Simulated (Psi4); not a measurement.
**Single-point calculation of GeBrF3**

System: GeBrF3.
Method: B3LYP/def2-TZVPP, RKS, dispersion D4 (Psi4 1.11).

The geometry was optimised with PBE0/def2-TZVP.

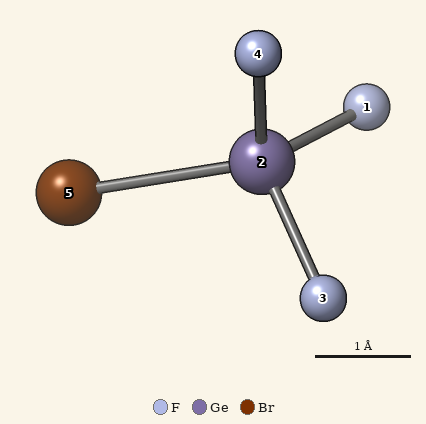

The structure as given in the input (ball-and-stick view, seen at a tilt; atoms are numbered from 1 in the order of the input). Sticks mark near contacts. Bond lengths as drawn: Br–Ge 2.24 Å and F–Ge 1.70 Å.

### Input file (run.py)
```python
import psi4

psi4.set_memory('4400 MB')
psi4.set_num_threads(2)
psi4.core.set_output_file('run.log', False)

mol = psi4.geometry("""
F      1.174722    -0.833527     0.953563
Ge    -0.004365    -0.061064     0.001914
F     -0.777862    -1.265567    -0.916550
F     -1.164742     0.582798     1.065475
Br     0.890699     1.523328    -1.299192
symmetry c1
""")

psi4.set_options({
    'basis': 'def2-TZVPP',
    'reference': 'rks',
    'scf_type': 'df',
    'dft_radial_points': 99,
    'dft_spherical_points': 590,
})

result, w = psi4.energy("b3lyp-d4", molecule=mol, return_wfn=True)
print(f'total energy {result:.8f} hartree = {result * 27.211386:.5f} eV')
for k, v in sorted(psi4.core.scalar_variables().items()):
    print(f'{k:45s} {v:18.10f}')
```

Machine: 2 threads of AMD EPYC (Zen 3), 192 GiB of memory available, shared host.

Run as:
```bash
python run.py
```

### The program's output
```
=> Loading Basis Set <=

    Name: DEF2-TZVPP
    Role: ORBITAL
    Keyword: BASIS

   => B3LYP-D4(BJ,EEQ)ATM: Empirical Dispersion <=

        a1 =       0.408680
        a2 =       4.538071
       alp =      16.000000
        s6 =       1.000000
        s8 =       2.029294
        s9 =       1.000000
        ga =       3.000000
        gc =       2.000000
        wf =       6.000000

         ---------------------------------------------------------
                                   SCF
                              RKS Reference
                        2 Threads,   4196 MiB Core
         ---------------------------------------------------------

  ==> Geometry <==

    Molecular point group: c1
    Full point group: C1

    Geometry (in Angstrom), charge = 0, multiplicity = 1:

       Center              X                  Y                   Z               Mass
    ------------   -----------------  -----------------  -----------------  -----------------
         F            0.910793869594    -1.247650010008     1.341692640037    18.998403162730
         GE          -0.268293130406    -0.475187010008     0.390043640037    73.921177761000
         F           -1.041790130406    -1.679690010008    -0.528420359963    18.998403162730
         F           -1.428670130406     0.168674989992     1.453604640037    18.998403162730
         BR           0.626770869594     1.109204989992    -0.911062359963    78.918337600000

  Running in c1 symmetry.

  Rotational constants: A =      0.11840  B =      0.04277  C =      0.04276 [cm^-1]
  Rotational constants: A =   3549.54566  B =   1282.15001  C =   1281.97144 [MHz]
  Nuclear repulsion =  733.572058791912013

  Charge       = 0
  Multiplicity = 1
  Electrons    = 94
  Nalpha       = 47
  Nbeta        = 47

  ==> Algorithm <==

  SCF Algorithm Type is DF.
  DIIS enabled.
  MOM disabled.
  Fractional occupation disabled.
  Guess Type is SAD.
  Energy threshold   = 1.00e-06
  Density threshold  = 1.00e-06
  Integral threshold = 1.00e-12

  ==> Primary Basis <==

  Basis Set: DEF2-TZVPP
    Blend: DEF2-TZVPP
    Number of shells: 65
    Number of basis functions: 189
    Number of Cartesian functions: 218
    Spherical Harmonics?: true
    Max angular momentum: 3

  ==> DFT Potential <==

   => LibXC <=

    Version 7.1.2

   => Composite Functional: B3LYP-D4BJEEQATM <=

    B3LYP-d4bjeeqatm Hyb-GGA Exchange-Correlation Functional

    Deriv               =              1
    GGA                 =           TRUE
    Meta                =          FALSE

    Exchange Hybrid     =           TRUE
    MP2 Hybrid          =          FALSE

   => Exchange Functionals <=

    0.0800   Slater exchange
    0.7200         Becke 88

   => Exact (HF) Exchange <=

    0.2000               HF

   => Correlation Functionals <=

    0.1900   Vosko, Wilk & Nusair (VWN5_RPA)
    0.8100   Lee, Yang & Parr

   => LibXC Density Thresholds  <==

    XC_HYB_GGA_XC_B3LYP:  1.00E-15

   => Molecular Quadrature <=

    Radial Scheme          =       TREUTLER
    Pruning Scheme         =           NONE
    Nuclear Scheme         =       TREUTLER

    Blocking Scheme        =         OCTREE
    BS radius alpha        =              1
    Pruning alpha          =              1
    Radial Points          =             99
    Spherical Points       =            590
    Total Points           =         275759
    Total Blocks           =           2079
    Max Points             =            256
    Max Functions          =            177
    Weights Tolerance      =       1.00E-15

   => Loading Basis Set <=

    Name: (DEF2-TZVPP AUX)
    Role: JKFIT
    Keyword: DF_BASIS_SCF

  ==> Integral Setup <==

  DFHelper Memory: AOs need 0.202 GiB; user supplied 2.119 GiB.
  SCF_SUBTYPE=INCORE selected. In-core MEM_DF algorithm will be used.
  Using in-core AOs.

  ==> MemDFJK: Density-Fitted J/K Matrices <==

    J tasked:                   Yes
    K tasked:                   Yes
    wK tasked:                   No
    Memory [MiB]:              2169
    Algorithm:                 Core
    Schwarz Cutoff:           1E-12
    Mask sparsity (%):       7.3626
    Fitting Condition:        1E-10

   => Auxiliary Basis Set <=

  Basis Set: (DEF2-TZVPP AUX)
    Blend: DEF2-UNIVERSAL-JKFIT
    Number of shells: 195
    Number of basis functions: 763
    Number of Cartesian functions: 1021
    Spherical Harmonics?: true
    Max angular momentum: 5

  Cached 100.0% of DFT collocation blocks in 0.954 [GiB].

  Minimum eigenvalue in the overlap matrix is 6.2253228935E-03.
  Reciprocal condition number of the overlap matrix is 1.3818003856E-03.
    Using symmetric orthogonalization.

  ==> Pre-Iterations <==

  SCF Guess: Superposition of Atomic Densities via on-the-fly atomic UHF (no occupation information).

   -------------------------
    Irrep   Nso     Nmo
   -------------------------
     A        189     189
   -------------------------
    Total     189     189
   -------------------------

  ==> Iterations <==

                           Total Energy        Delta E     RMS |[F,P]|

   @DF-RKS iter SAD: -4946.25254793569366   -4.94625e+03   0.00000e+00
   @DF-RKS iter   1: -4949.54494855589019   -3.29240e+00   1.72846e-02 ADIIS/DIIS
   @DF-RKS iter   2: -4948.05858262986203    1.48637e+00   2.63087e-02 ADIIS/DIIS
   @DF-RKS iter   3: -4951.03742221306493   -2.97884e+00   2.17583e-03 ADIIS/DIIS
   @DF-RKS iter   4: -4951.05111489032606   -1.36927e-02   1.20675e-03 ADIIS/DIIS
   @DF-RKS iter   5: -4951.06226246711594   -1.11476e-02   3.50568e-04 ADIIS/DIIS
   @DF-RKS iter   6: -4951.06349265783228   -1.23019e-03   4.12595e-05 DIIS
   @DF-RKS iter   7: -4951.06351359126347   -2.09334e-05   1.79569e-05 DIIS
   @DF-RKS iter   8: -4951.06351991837619   -6.32711e-06   2.70956e-06 DIIS
   @DF-RKS iter   9: -4951.06352005158988   -1.33214e-07   3.03350e-07 DIIS
  Energy and wave function converged.

  ==> Post-Iterations <==

   Electrons on quadrature grid:
      Ntotal   =   93.9999982326 ; deviation = -1.767e-06

    Orbital Energies [Eh]
    ---------------------

    Doubly Occupied:

       1A   -482.906758     2A   -398.860214     3A    -62.554966
       4A    -56.370695     5A    -56.367741     6A    -56.367741
       7A    -49.893858     8A    -44.415560     9A    -44.415105
      10A    -44.415104    11A    -24.705807    12A    -24.705792
      13A    -24.705731    14A     -8.745885    15A     -6.574317
      16A     -6.564821    17A     -6.564820    18A     -6.337975
      19A     -4.510412    20A     -4.509732    21A     -4.509728
      22A     -2.689130    23A     -2.686279    24A     -2.686279
      25A     -2.678683    26A     -2.678682    27A     -1.350944
      28A     -1.350929    29A     -1.338292    30A     -1.331528
      31A     -1.331524    32A     -1.219959    33A     -1.182634
      34A     -1.182589    35A     -0.830531    36A     -0.612516
      37A     -0.516376    38A     -0.516344    39A     -0.496554
      40A     -0.460832    41A     -0.460821    42A     -0.447648
      43A     -0.447618    44A     -0.439403    45A     -0.417083
      46A     -0.352483    47A     -0.352475

    Virtual:

      48A     -0.087593    49A      0.021552    50A      0.021635
      51A      0.051342    52A      0.118896    53A      0.176733
      54A      0.185056    55A      0.185081    56A      0.202400
      57A      0.202405    58A      0.224053    59A      0.260563
      60A      0.260586    61A      0.311637    62A      0.311746
      63A      0.377938    64A      0.395435    65A      0.395447
      66A      0.467496    67A      0.479265    68A      0.479347
      69A      0.524878    70A      0.573704    71A      0.573844
      72A      0.622524    73A      0.655781    74A      0.655789
      75A      0.701635    76A      0.701717    77A      0.729071
      78A      0.846255    79A      0.899275    80A      0.899354
      81A      0.938804    82A      0.962771    83A      0.962858
      84A      0.987349    85A      0.987480    86A      0.996476
      87A      1.057896    88A      1.066974    89A      1.067054
      90A      1.113876    91A      1.215508    92A      1.215745
      93A      1.307753    94A      1.320734    95A      1.320774
      96A      1.417597    97A      1.417683    98A      1.479924
      99A      1.480669   100A      1.545118   101A      1.545149
     102A      1.563935   103A      1.563940   104A      1.568728
     105A      1.624815   106A      1.782938   107A      1.783003
     108A      1.912120   109A      1.915051   110A      1.999487
     111A      1.999670   112A      2.047927   113A      2.048081
     114A      2.108950   115A      2.274740   116A      2.276364
     117A      2.276651   118A      2.436042   119A      2.436176
     120A      2.447638   121A      2.461806   122A      2.533574
     123A      2.533675   124A      2.636868   125A      2.636983
     126A      2.735091   127A      2.775434   128A      2.775492
     129A      3.246795   130A      3.287135   131A      3.287271
     132A      3.302077   133A      3.344403   134A      3.344535
     135A      3.395745   136A      3.525840   137A      3.525955
     138A      3.909615   139A      3.950077   140A      3.950086
     141A      3.950223   142A      4.028319   143A      4.028516
     144A      4.065446   145A      4.065481   146A      4.749721
     147A      4.936913   148A      4.937738   149A      5.773647
     150A      6.803864   151A      6.815603   152A      6.815617
     153A      6.832096   154A      6.832104   155A      6.834918
     156A      6.834950   157A      6.835069   158A      6.836549
     159A      6.840200   160A      6.840209   161A      6.850911
     162A      6.881974   163A      6.883321   164A      6.883345
     165A      6.901006   166A      6.901687   167A      6.901731
     168A      6.938356   169A      6.943296   170A      6.943373
     171A      7.427484   172A      8.211124   173A      8.233657
     174A      8.233679   175A      8.269755   176A      8.269789
     177A      8.312059   178A      8.509075   179A      8.510873
     180A      8.511026   181A      8.529270   182A      8.579419
     183A      8.579755   184A      8.779996   185A      8.873885
     186A      8.874045   187A     56.782016   188A     56.933512
     189A     56.934076

    Final Occupation by Irrep:
              A
    DOCC [    47 ]
    NA   [    47 ]
    NB   [    47 ]

  @DF-RKS Final Energy: -4951.06352005158988

   => Energetics <=

    Nuclear Repulsion Energy =            733.5720587919120135
    One-Electron Energy =               -8356.6573058172798483
    Two-Electron Energy =                2834.5892523370325762
    DFT Exchange-Correlation Energy =    -162.5597396895910265
    Empirical Dispersion Energy =          -0.0077856736646737
    VV10 Nonlocal Energy =                  0.0000000000000000
    Total Energy =                      -4951.0635200515907854

Computation Completed

Properties will be evaluated at   0.000000,   0.000000,   0.000000 [a0]

Properties computed using the SCF density matrix

 Multipole Moments:

 ------------------------------------------------------------------------------------
     Multipole            Electronic (a.u.)      Nuclear  (a.u.)        Total (a.u.)
 ------------------------------------------------------------------------------------

 L = 1.  Multiply by 2.5417464519 to convert [e a0] to [Debye]
 Dipole X            :          1.5653052           -1.2952131            0.2700921
 Dipole Y            :          2.7663143           -2.2899606            0.4763538
 Dipole Z            :         -2.2748007            1.8823678           -0.3924328
 Magnitude           :                                                    0.6736959

 ------------------------------------------------------------------------------------

	total time  =         14 seconds =       0.23 minutes
```

### Standard output
```
total energy -4951.06352005 hartree = -134725.30055 eV
B3LYP-D4(BJ,EEQ)ATM DISPERSION CORRECTION ENERGY      -0.0077856737
CURRENT ENERGY                                  -4951.0635200516
CURRENT REFERENCE ENERGY                        -4951.0635200516
DD SOLVATION ENERGY                                 0.0000000000
DFT FUNCTIONAL TOTAL ENERGY                     -4951.0557343779
DFT TOTAL ENERGY                                -4951.0635200516
DFT VV10 ENERGY                                     0.0000000000
DFT XC ENERGY                                    -162.5597396896
DISPERSION CORRECTION ENERGY                       -0.0077856737
GRID ELECTRONS ALPHA                               46.9999991163
GRID ELECTRONS BETA                                46.9999991163
GRID ELECTRONS TOTAL                               93.9999982326
NUCLEAR REPULSION ENERGY                          733.5720587919
ONE-ELECTRON ENERGY                             -8356.6573058173
PCM POLARIZATION ENERGY                             0.0000000000
PE ENERGY                                           0.0000000000
SCF ITERATION ENERGY                            -4951.0635200516
SCF ITERATIONS                                      9.0000000000
SCF TOTAL ENERGY                                -4951.0635200516
TWO-ELECTRON ENERGY                              2834.5892523370
XC GRID RADIAL POINTS                              99.0000000000
XC GRID SPHERICAL POINTS                          590.0000000000
XC GRID TOTAL POINTS                           275759.0000000000
```

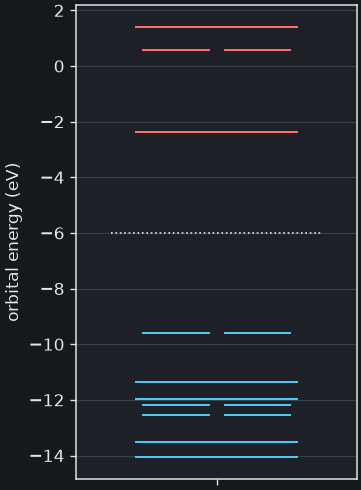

Orbital energies near the frontier; the dotted line parts filled from empty levels, and levels within 0.02 eV of each other stand side by side. Highest filled −9.59 eV, lowest empty −2.38 eV, 7.21 eV apart.

### Results in brief

```json
{"quantity": "outcome", "value": "converged"}
{"quantity": "total energy", "value": "−4951.063520 hartree"}
{"quantity": "dispersion energy", "value": "−0.007786 hartree"}
{"quantity": "basis functions", "value": "189"}
{"quantity": "HOMO", "value": "−9.59 eV"}
{"quantity": "LUMO", "value": "−2.38 eV"}
{"quantity": "dipole moment", "value": "1.71 D"}
{"quantity": "wall time", "value": "16 s (CPU time 44 s)"}
{"quantity": "peak memory", "value": "1.5 GiB"}
```
